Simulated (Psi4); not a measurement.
## Single-point calculation of C₂H₅Cl

The run: single-point calculation of C₂H₅Cl. Method and program: CAM-B3LYP/def2-SVP, RKS (Psi4 1.11).

The geometry comes from this level: PBE0-D4/def2-TZVP.

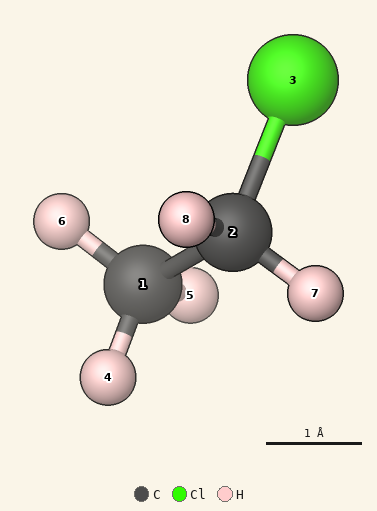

Figure 1. The structure as given in the input (ball-and-stick view, seen at a tilt; atoms are numbered from 1 in the order of the input). Bond lengths as drawn: C–C 1.51 Å, C–Cl 1.79 Å and C–H 1.09 Å.

### Input file (c2h5cl.inp)
```
memory 1600 MB

molecule {
  0 1
  C     -0.443010     0.585800    -0.310980
  C      0.277050    -0.619150     0.237130
  Cl     1.866810    -0.174460     0.923480
  H     -1.409310     0.279580    -0.722170
  H      0.135050     1.058950    -1.106120
  H     -0.620590     1.325030     0.471490
  H      0.475020    -1.361020    -0.535740
  H     -0.281020    -1.094720     1.042920
  symmetry c1
}

set globals {
  basis                def2-SVP
  reference            rks
  puream               true
  scf_type             pk
  dft_radial_points    99
  dft_spherical_points 590
  d_convergence        0.01
  e_convergence        0.01
}

energy('cam-b3lyp')
print_variables()
```

Machine: 1 thread of Intel Xeon @ 2.70GHz, 189 GiB of memory available, shared host.

Run as:
```bash
psi4 c2h5cl.inp c2h5cl.out -n 1
```

### Log
```
Psi4 1.11 release

   => Loading Basis Set <=

    Name: DEF2-SVP
    Role: ORBITAL
    Keyword: BASIS

         ---------------------------------------------------------
                                   SCF
                              RKS Reference
                        1 Threads,   1525 MiB Core
         ---------------------------------------------------------

  ==> Geometry <==

    Molecular point group: c1
    Full point group: C1

    Geometry (in Angstrom), charge = 0, multiplicity = 1:

       Center              X                  Y                   Z               Mass
    ------------   -----------------  -----------------  -----------------  -----------------
         C           -1.404992033241     0.684091182642    -0.788273125019    12.000000000000
         C           -0.684932033241    -0.520858817358    -0.240163125019    12.000000000000
         CL           0.904827966759    -0.076168817358     0.446186874981    34.968852682000
         H           -2.371292033241     0.377871182642    -1.199463125019     1.007825032230
         H           -0.826932033241     1.157241182642    -1.583413125019     1.007825032230
         H           -1.582572033241     1.423321182642    -0.005803125019     1.007825032230
         H           -0.486962033241    -1.262728817358    -1.013033125019     1.007825032230
         H           -1.243002033241    -0.996428817358     0.565626874981     1.007825032230

  Running in c1 symmetry.

  Rotational constants: A =      1.06286  B =      0.18407  C =      0.16670 [cm^-1]
  Rotational constants: A =  31863.76850  B =   5518.38152  C =   4997.45444 [MHz]
  Nuclear repulsion =  103.174907637560722

  Charge       = 0
  Multiplicity = 1
  Electrons    = 34
  Nalpha       = 17
  Nbeta        = 17

  ==> Algorithm <==

  SCF Algorithm Type is PK.
  DIIS enabled.
  MOM disabled.
  Fractional occupation disabled.
  Guess Type is SAD.
  Energy threshold   = 1.00e-02
  Density threshold  = 1.00e-02
  Integral threshold = 1.00e-12

  ==> Primary Basis <==

  Basis Set: DEF2-SVP
    Blend: DEF2-SVP
    Number of shells: 35
    Number of basis functions: 71
    Number of Cartesian functions: 74
    Spherical Harmonics?: true
    Max angular momentum: 2

  ==> DFT Potential <==

   => LibXC <=

    Version 7.1.2

   => Composite Functional: CAM-B3LYP <=

    CAM-B3LYP Hyb-GGA Exchange-Correlation Functional

    Deriv               =              1
    GGA                 =           TRUE
    Meta                =          FALSE

    Exchange Hybrid     =           TRUE
    MP2 Hybrid          =          FALSE

   => Exchange Functionals <=

    0.3500         Becke 88 [omega = 0.3300]
    0.4600   Short-range recipe for B88 functional - erf [omega = 0.3300]

   => Exact (HF) Exchange <=

    0.4600            HF,LR [omega = 0.3300]
    0.1900               HF

   => Correlation Functionals <=

    0.1900   Vosko, Wilk & Nusair (VWN5)
    0.8100   Lee, Yang & Parr

   => LibXC Density Thresholds  <==

    XC_HYB_GGA_XC_CAM_B3LYP:  1.00E-14

   => Molecular Quadrature <=

    Radial Scheme          =       TREUTLER
    Pruning Scheme         =           NONE
    Nuclear Scheme         =       TREUTLER

    Blocking Scheme        =         OCTREE
    BS radius alpha        =              1
    Pruning alpha          =              1
    Radial Points          =             99
    Spherical Points       =            590
    Total Points           =         439128
    Total Blocks           =           3120
    Max Points             =            256
    Max Functions          =             70
    Weights Tolerance      =       1.00E-15

  ==> Integral Setup <==

  Using in-core PK algorithm.
   Calculation information:
      Number of atoms:                   8
      Number of AO shells:              35
      Number of primitives:             67
      Number of atomic orbitals:        74
      Number of basis functions:        71

      Integral cutoff                 1.00e-12
      Number of threads:                 1

  Performing in-core PK
  Using 9803538 doubles for integral storage.
  We computed 192894 shell quartets total.
  Whereas there are 198765 unique shell quartets.

  Computing range-separated integrals for PK
  We computed 192894 wK shell quartets total.
  Whereas there are 198765 wK unique shell quartets.

  ==> DiskJK: Disk-Based J/K Matrices <==

    J tasked:                  Yes
    K tasked:                  Yes
    wK tasked:                 Yes
    Omega:               3.300E-01
    Memory [MiB]:              337
    Schwarz Cutoff:          1E-12

  Cached 100.0% of DFT collocation blocks in 0.788 [GiB].

  Minimum eigenvalue in the overlap matrix is 3.7614501948E-03.
  Reciprocal condition number of the overlap matrix is 6.6251974383E-04.
    Using symmetric orthogonalization.

  ==> Pre-Iterations <==

  SCF Guess: Superposition of Atomic Densities via on-the-fly atomic UHF (no occupation information).

   -------------------------
    Irrep   Nso     Nmo
   -------------------------
     A         71      71
   -------------------------
    Total      71      71
   -------------------------

  ==> Iterations <==

                        Total Energy        Delta E     RMS |[F,P]|

   @RKS iter SAD:  -538.79860037193691   -5.38799e+02   0.00000e+00
   @RKS iter   1:  -539.04093456525084   -2.42334e-01   7.16674e-03 DIIS/ADIIS
   @RKS iter   2:  -539.07584501501344   -3.49104e-02   6.23252e-03 DIIS/ADIIS
   @RKS iter   3:  -539.17890883768450   -1.03064e-01   6.03997e-04 DIIS/ADIIS
   @RKS iter   4:  -539.17977741052164   -8.68573e-04   2.09812e-04 DIIS/ADIIS
  Energy and wave function converged.

  ==> Post-Iterations <==

   Electrons on quadrature grid:
      Ntotal   =   33.9999995233 ; deviation = -4.767e-07

    Orbital Energies [Eh]
    ---------------------

    Doubly Occupied:

       1A   -101.550491     2A    -10.315312     3A    -10.261809
       4A     -9.505952     5A     -7.276170     6A     -7.265901
       7A     -7.265743     8A     -0.932251     9A     -0.813840
      10A     -0.686980    11A     -0.546086    12A     -0.518322
      13A     -0.475685    14A     -0.438850    15A     -0.429411
      16A     -0.349069    17A     -0.347130

    Virtual:

      18A      0.092647    19A      0.123237    20A      0.148664
      21A      0.152404    22A      0.179273    23A      0.193463
      24A      0.264046    25A      0.461320    26A      0.466695
      27A      0.472150    28A      0.508366    29A      0.575821
      30A      0.600969    31A      0.675835    32A      0.697235
      33A      0.714077    34A      0.724166    35A      0.729815
      36A      0.734676    37A      0.822701    38A      0.868261
      39A      0.877127    40A      0.878061    41A      0.887994
      42A      0.895727    43A      0.992385    44A      1.016831
      45A      1.079915    46A      1.252591    47A      1.316804
      48A      1.393554    49A      1.417389    50A      1.601180
      51A      1.623645    52A      1.793699    53A      1.811086
      54A      1.838714    55A      1.842657    56A      1.888265
      57A      1.913539    58A      1.955135    59A      2.018001
      60A      2.147571    61A      2.256986    62A      2.310377
      63A      2.430393    64A      2.500276    65A      2.573615
      66A      2.638192    67A      2.811420    68A      2.908403
      69A      3.010233    70A      3.033714    71A      3.073694

    Final Occupation by Irrep:
              A
    DOCC [    17 ]
    NA   [    17 ]
    NB   [    17 ]

  @RKS Final Energy:  -539.17977741052164

   => Energetics <=

    Nuclear Repulsion Energy =            103.1749076375607217
    One-Electron Energy =                -945.6781300860903912
    Two-Electron Energy =                 334.0230594372875998
    DFT Exchange-Correlation Energy =     -30.6996143992796320
    Empirical Dispersion Energy =           0.0000000000000000
    VV10 Nonlocal Energy =                  0.0000000000000000
    Total Energy =                       -539.1797774105216376

Computation Completed

Properties will be evaluated at   0.000000,   0.000000,   0.000000 [a0]

Properties computed using the SCF density matrix

 Multipole Moments:

 ------------------------------------------------------------------------------------
     Multipole            Electronic (a.u.)      Nuclear  (a.u.)        Total (a.u.)
 ------------------------------------------------------------------------------------

 L = 1.  Multiply by 2.5417464519 to convert [e a0] to [Debye]
 Dipole X            :          6.2557064           -6.9319484           -0.6762420
 Dipole Y            :         -0.8624620            0.7252773           -0.1371847
 Dipole Z            :          3.1414628           -3.4421857           -0.3007229
 Magnitude           :                                                    0.7526999

 ------------------------------------------------------------------------------------

	total time  =          8 seconds =       0.13 minutes

  Variable Map:
  ----------------------------------------------------------------------------
  "CURRENT ENERGY"              =>    -539.179777410522
  "CURRENT REFERENCE ENERGY"    =>    -539.179777410522
  "DD SOLVATION ENERGY"         =>       0.000000000000
  "DFT FUNCTIONAL TOTAL ENERGY" =>    -539.179777410522
  "DFT TOTAL ENERGY"            =>    -539.179777410522
  "DFT VV10 ENERGY"             =>       0.000000000000
  "DFT XC ENERGY"               =>     -30.699614399280
  "GRID ELECTRONS ALPHA"        =>      16.999999761655
  "GRID ELECTRONS BETA"         =>      16.999999761655
  "GRID ELECTRONS TOTAL"        =>      33.999999523309
  "NUCLEAR REPULSION ENERGY"    =>     103.174907637561
  "ONE-ELECTRON ENERGY"         =>    -945.678130086090
  "PCM POLARIZATION ENERGY"     =>       0.000000000000
  "PE ENERGY"                   =>       0.000000000000
  "SCF ITERATION ENERGY"        =>    -539.179777410522
  "SCF ITERATIONS"              =>       4.000000000000
  "SCF TOTAL ENERGY"            =>    -539.179777410522
  "TWO-ELECTRON ENERGY"         =>     334.023059437288
  "XC GRID RADIAL POINTS"       =>      99.000000000000
  "XC GRID SPHERICAL POINTS"    =>     590.000000000000
  "XC GRID TOTAL POINTS"        =>  439128.000000000000

  Array Variable Map:
  ----------------------------------------------------------------------------
  "CURRENT DIPOLE"              =>      -0.676242016552 ... -0.300722899874 1 by 3
  "SCF DIPOLE"                  =>      -0.676242016552 ... -0.300722899874 1 by 3
  "SCF TOTAL ENERGIES"          =>    -538.798600371937 ... -539.179777410522 1 by 5

    Psi4 run time: 0:00:08.62
```

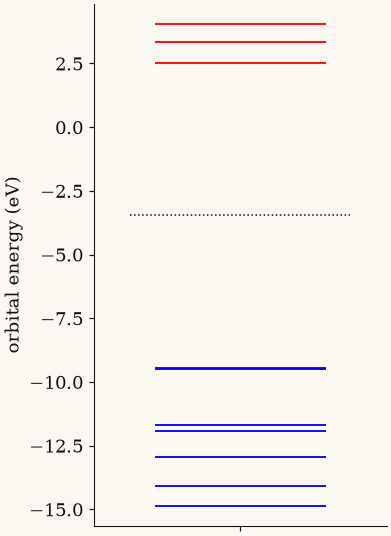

Figure 2. Orbital energies near the frontier; the dotted line parts filled from empty levels, and levels within 0.02 eV of each other stand side by side. Highest filled −9.45 eV, lowest empty 2.52 eV, 11.97 eV apart.

### Key numbers

```json
{"quantity": "outcome", "value": "converged"}
{"quantity": "total energy", "value": "−539.179777 hartree"}
{"quantity": "basis functions", "value": "71"}
{"quantity": "HOMO", "value": "−9.45 eV"}
{"quantity": "LUMO", "value": "2.52 eV"}
{"quantity": "dipole moment", "value": "1.91 D"}
{"quantity": "wall time", "value": "11 s"}
{"quantity": "peak memory", "value": "1.1 GiB"}
```

### Notes

These settings are looser than, or depart from, a standard set-up, so the numbers are not reference values for this system.
